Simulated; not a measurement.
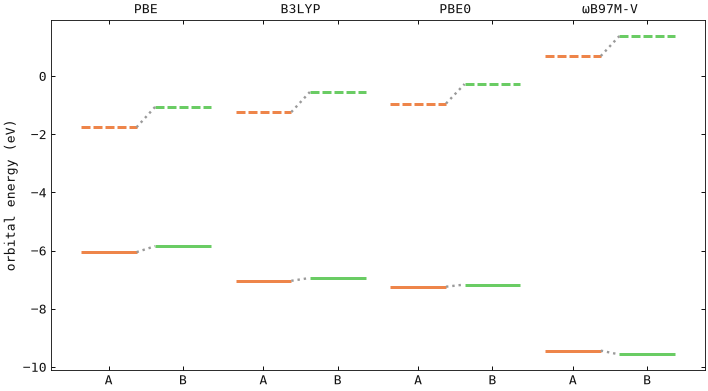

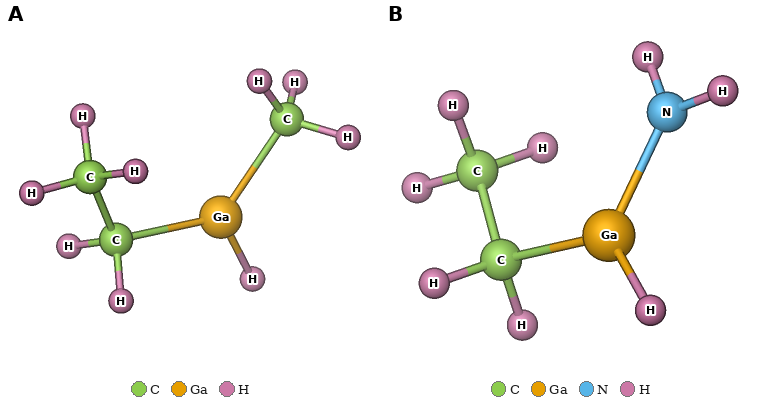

One change: A, C₃H₉Ga (SMILES C[CH2][GaH][CH3]), becomes B, C₂H₈GaN (SMILES C[CH2][GaH][NH2]). CH₃ on Ga is replaced by NH₂. HOMO (solid) and LUMO (dashed) computed in def2-TZVPP at PBE0-D4/def2-TZVP geometries, both minima by their frequencies, gas phase. Empty levels above zero depend strongly on the basis.

Q: What does the change do to HOMO and LUMO?

A: PBE: the HOMO rises by 0.21 eV, the LUMO rises by 0.70 eV, and the separation goes from 4.29 to 4.79 eV. B3LYP: the HOMO rises by 0.10 eV, the LUMO rises by 0.69 eV, and the separation goes from 5.80 to 6.39 eV. PBE0: the HOMO rises by 0.07 eV, the LUMO rises by 0.67 eV, and the separation goes from 6.30 to 6.89 eV. ωB97M-V: the HOMO falls by 0.13 eV, the LUMO rises by 0.69 eV, and the separation goes from 10.13 to 10.95 eV.

Q: Do the functionals agree on the effect?

A: Not on every direction; the HOMO shift lies between −0.13 and 0.21 eV and the LUMO shift between 0.67 and 0.70 eV, while the separations themselves differ by up to 6.2 eV between functionals.

Known limits of this run: one conformer of each flexible molecule.
